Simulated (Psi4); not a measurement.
# BSiH5 (boranylsilane): wB97X-V/def2-TZVP

What is the vertical singlet–triplet gap of BSiH5 (boranylsilane) at wB97X-V/def2-TZVP? 

The results are computed with Psi4 1.11.

### 1 The molecule

BSiH5 has 7 atoms, charge 0, and is taken as a singlet. As SMILES, `B[SiH3]`. The shape is that of a PBE0-D4/def2-TZVP optimisation.

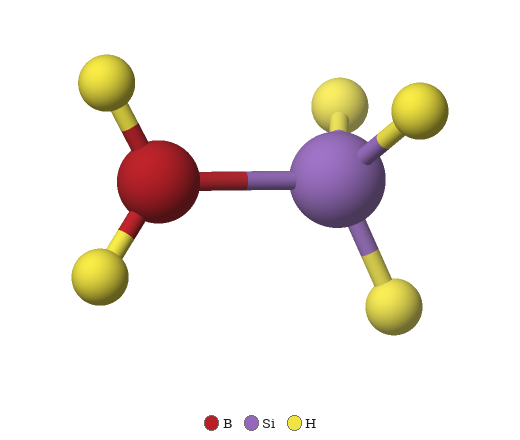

The structure, seen from a chosen angle (boron red, silicon purple, hydrogen yellow).

### 2 The energy at wB97X-V/def2-TZVP

bh5si.xyz

```xyz
7
BH5Si
B     -0.043200    -1.189000     0.204300
Si     0.089100     0.785300    -0.148500
H     -1.126000    -1.690600     0.290100
H      0.906400    -1.902500     0.335400
H     -0.616000     1.093400    -1.427200
H     -0.623600     1.516700     0.939600
H      1.474500     1.318800    -0.239500
```

bh5si_ase.py

```python
import numpy as np
from ase.calculators.psi4 import Psi4
from ase.io import read

atoms = read('bh5si.xyz')
calc = Psi4(atoms=atoms, method='wb97x-v', basis='def2-TZVP', memory='2200MB', num_threads=1, charge=0, multiplicity=1, label='bh5si')
calc.psi4.set_options({'puream': True, 'e_convergence': 1e-09, 'd_convergence': 1e-08, 'scf_type': 'pk', 'dft_radial_points': 99, 'dft_spherical_points': 590})
atoms.calc = calc

print(f'energy: {atoms.get_potential_energy():.6f} eV')
```

Started as:

```
$ python bh5si_ase.py
```

bh5si.dat:

```text
[...]
  Running in c1 symmetry.
[...]
  Nuclear repulsion =   47.564448936710967
[...]
  Multiplicity = 1
[...]
  Nalpha       = 12
  Nbeta        = 12
[...]
    Number of basis functions: 98
[...]
   @RKS iter   1:  -317.21728998483559   -7.53655e-01   2.90874e-03 ADIIS/DIIS
[...]
   @RKS iter  10:  -317.25786937789684   -3.69482e-12   2.91947e-09 DIIS
[...]
    Orbital Energies [Eh]
    ---------------------
    Doubly Occupied:
       1A    -66.115792     2A     -6.869522     3A     -5.370615
       4A     -3.720408     5A     -3.720204     6A     -3.719150
       7A     -0.684563     8A     -0.599093     9A     -0.478424
      10A     -0.450149    11A     -0.434173    12A     -0.399019
[...]
  @RKS Final Energy:  -317.25786937789684
   => Energetics <=
    Nuclear Repulsion Energy =             47.5644489367109671
    One-Electron Energy =                -531.4889801451872700
    Two-Electron Energy =                 185.9485695127136751
    DFT Exchange-Correlation Energy =     -19.3810675718941532
    Empirical Dispersion Energy =           0.0000000000000000
    VV10 Nonlocal Energy =                  0.0991598897599557
    Total Energy =                       -317.2578693778968386
[...]
 Multipole Moments:
 ------------------------------------------------------------------------------------
     Multipole            Electronic (a.u.)      Nuclear  (a.u.)        Total (a.u.)
 ------------------------------------------------------------------------------------
 L = 1.  Multiply by 2.5417464519 to convert [e a0] to [Debye]
 Dipole X            :          0.1296422           -0.1158999            0.0137424
 Dipole Y            :         -0.8401668            0.6794414           -0.1607254
 Dipole Z            :          0.1509180           -0.1220477            0.0288703
 Magnitude           :                                                    0.1638750
[...]
```

Standard output:

```text
energy: -8633.026353 eV
```

Wall time 2.6 min (1 thread of Intel Xeon Platinum 8259CL at 2.50GHz (Skylake/Cascade Lake), shared host); peak memory 1 GiB.

### 3 The triplet

job.json

```json
{
  "schema_name": "qcschema_input",
  "schema_version": 1,
  "molecule": {
    "schema_name": "qcschema_molecule",
    "schema_version": 2,
    "symbols": ["B", "Si", "H", "H", "H", "H", "H"],
    "geometry": [-0.08163617, -2.24688436, 0.38607105, 0.1683746, 1.48400193, -0.28062433, -2.12783162, -3.19477099, 0.54820955, 1.71284776, -3.59520395, 0.63381414, -1.16407129, 2.06622654, -2.69701713, -1.17843321, 2.86614761, 1.77558667, 2.78640117, 2.49217081, -0.45258941],
    "molecular_charge": 0,
    "molecular_multiplicity": 3,
    "fix_symmetry": "c1",
    "fix_com": true,
    "fix_orientation": true
  },
  "driver": "energy",
  "model": {
    "method": "wb97x-v",
    "basis": "def2-TZVP"
  },
  "keywords": {
    "reference": "uks",
    "puream": true,
    "e_convergence": 1e-09,
    "d_convergence": 1e-08,
    "scf_type": "pk",
    "dft_radial_points": 99,
    "dft_spherical_points": 590,
    "maxiter": 100
  }
}
```

Started as:

```
$ psi4 --qcschema job.json -n 1 --memory 2200MB
```

stdout:

```text
[...]
  Running in c1 symmetry.
[...]
  Nuclear repulsion =   47.564448940982651
[...]
  Multiplicity = 3
[...]
  Nalpha       = 13
  Nbeta        = 11
[...]
    Number of basis functions: 98
[...]
   @UKS iter   1:  -317.06814645422924   -6.04511e-01   3.07974e-03 ADIIS/DIIS
[...]
   @UKS iter  15:  -317.12451828342427   -8.75389e-12   4.02919e-09 DIIS
[...]
   @S^2 Observed:                2.004183284E+00
[...]
    Orbital Energies [Eh]
    ---------------------
    Alpha Occupied:
       1A    -66.183911     2A     -6.845197     3A     -5.433498
       4A     -3.788172     5A     -3.781363     6A     -3.780927
       7A     -0.731052     8A     -0.617532     9A     -0.496049
      10A     -0.486590    11A     -0.448913    12A     -0.448295
      13A     -0.267718
    Alpha Virtual:
      14A      0.095629    15A      0.104029    16A      0.105117
      17A      0.116609    18A      0.156230    19A      0.174123
      20A      0.198992    21A      0.204805    22A      0.221577
      23A      0.245415    24A      0.256324    25A      0.258437
[...]
  @UKS Final Energy:  -317.12451828342427
   => Energetics <=
    Nuclear Repulsion Energy =             47.5644489409826505
    One-Electron Energy =                -530.6336307373308045
    Two-Electron Energy =                 185.1927842615468194
    DFT Exchange-Correlation Energy =     -19.3469050514860079
    Empirical Dispersion Energy =           0.0000000000000000
    VV10 Nonlocal Energy =                  0.0987843028631158
    Total Energy =                       -317.1245182834242655
[...]
 Multipole Moments:
 ------------------------------------------------------------------------------------
     Multipole            Electronic (a.u.)      Nuclear  (a.u.)        Total (a.u.)
 ------------------------------------------------------------------------------------
 L = 1.  Multiply by 2.5417464519 to convert [e a0] to [Debye]
 Dipole X            :         -1.9137351            1.9779764            0.0642413
 Dipole Y            :         -9.5066097           10.1761752            0.6695656
 Dipole Z            :          2.0708551           -2.1903815           -0.1195265
 Magnitude           :                                                    0.6831776
[...]
```

The result, in JSON:

```text
{
 "driver": "energy",
 "model": {
  "method": "wb97x-v",
  "basis": "def2-TZVP"
 },
 "success": true,
 "return_result": -317.12451828342427,
 "properties": {
  "calcinfo_nbasis": 98,
  "calcinfo_nmo": 98,
  "calcinfo_nalpha": 13,
  "calcinfo_nbeta": 11,
  "calcinfo_natom": 7,
  "nuclear_repulsion_energy": 47.56444894098265,
  "return_energy": -317.12451828342427,
  "scf_one_electron_energy": -530.6336307373308,
  "scf_two_electron_energy": 185.19278426154682,
  "scf_vv10_energy": 0.09878430286311578,
  "scf_xc_energy": -19.346905051486008,
  "scf_dipole_moment": [0.06424127296088256, 0.6695655810253385, -0.11952647917091497],
  "scf_total_energy": -317.12451828342427,
  "scf_iterations": 15
 }
}
```

Wall time 4 min (1 thread of Intel Xeon Platinum 8259CL at 2.50GHz (Skylake/Cascade Lake), shared host); peak memory 0.99 GiB.

### 4 Outcome

At wB97X-V/def2-TZVP:

```
                                        quantity          value
                           singlet: total energy  -317.25787 Eh
                          singlet: dipole moment         0.42 D
                            singlet: HOMO energy      -10.86 eV
                            singlet: LUMO energy       -0.24 eV
                          singlet: HOMO–LUMO gap       10.61 eV
                           triplet: total energy  -317.12452 Eh
                          triplet: dipole moment         1.74 D
     triplet: HOMO energy (highest over α and β)       -7.28 eV
      triplet: LUMO energy (lowest over α and β)       -3.87 eV
                                   triplet: ⟨S²⟩          2.004
vertical energy of the triplet above the singlet       3.629 eV
```

**Reading.** At this shape the triplet lies 3.63 eV (350 kJ/mol) above the singlet.
